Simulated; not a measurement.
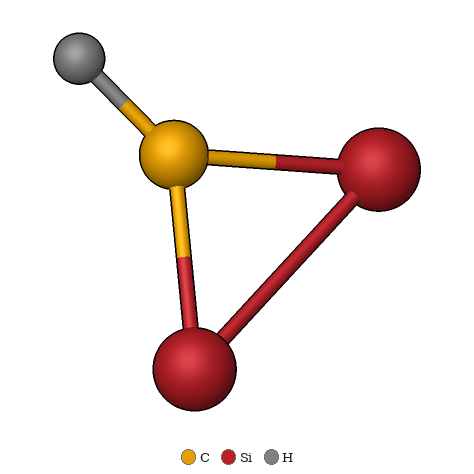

The species is neutral and a spin doublet. The computed structure is the end point of a PBE0-D4/def2-TZVP optimisation. No frequency run is at hand to confirm it as a minimum. Method: UKS PBE0-D4/def2-TZVPP.

> Estimate the HOMO energy (Kohn–Sham orbital).

−6.33 eV.

> Estimate the ⟨S²⟩ of the determinant.

0.762.

The PBE0-D4/def2-TZVPP run behind this (4 atoms in its input) took 2.4 s of wall time on 2 threads of Arm Neoverse V2. The host was shared, and the program was a development build.
